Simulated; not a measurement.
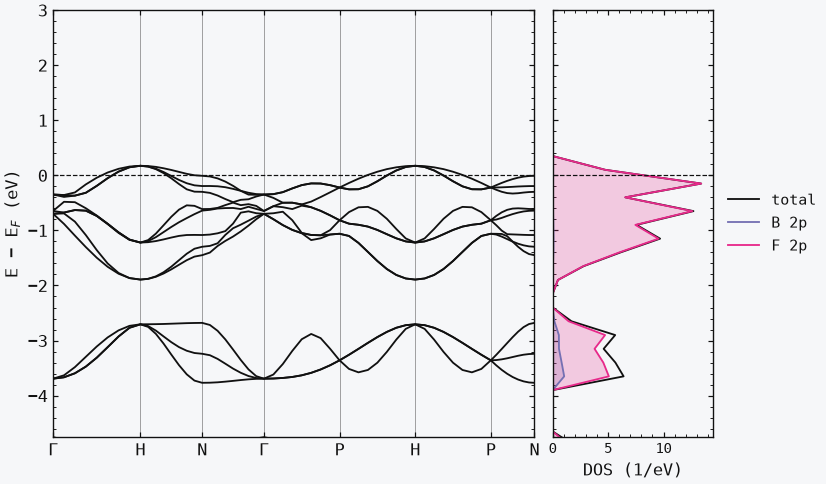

Band structure and density of states. Energies are counted from the Fermi level. The path runs straight from each named point to the next. The partial curves are projected on Löwdin-orthogonalised atomic shells.

Q: Which Bravais lattice do the labels of the path belong to?

A: A body-centred cubic lattice: the path Γ–H–N–Γ–P–H–P–N runs through the special points of its Brillouin zone.

Calculation on BF₄, space group I-43m, 5 atoms in the cell; a = 4.43 Å, b = 4.43 Å, c = 4.43 Å, α = 109.47°, β = 109.47°, γ = 109.47°.

Computed with an electronic-structure code: DFT with PBE, PAW plane waves, no spin polarisation, 9×9×9 k mesh.

Q: Is there a gap at the Fermi level?

A: A metal: 3 bands cross the Fermi level along this path.

Q: What is the density of states at the Fermi level?

A: The density of states at the Fermi level isn't well fixed here: it changes fast, and within 0.3 eV it runs from 0.95 to 13 per eV and cell.

Q: Where is the tallest peak in the window, and which states make it?

A: The tallest peak in the window is at −0.2 eV; by projected weight it is F 2p almost alone.

The structure was built from a prototype or by substitution, so it need not be a known phase. The electron count is odd and the run has no spin polarisation, so a magnetic state may lie lower. The atoms aren't at rest in this cell (largest force 3.3 eV/Å), so the relaxed material can differ. The cell is at −14 GPa in this functional.

Cost: the run behind this (5 atoms in its input) took 28 s of wall time on one thread (processor not recorded). The program was a development build.
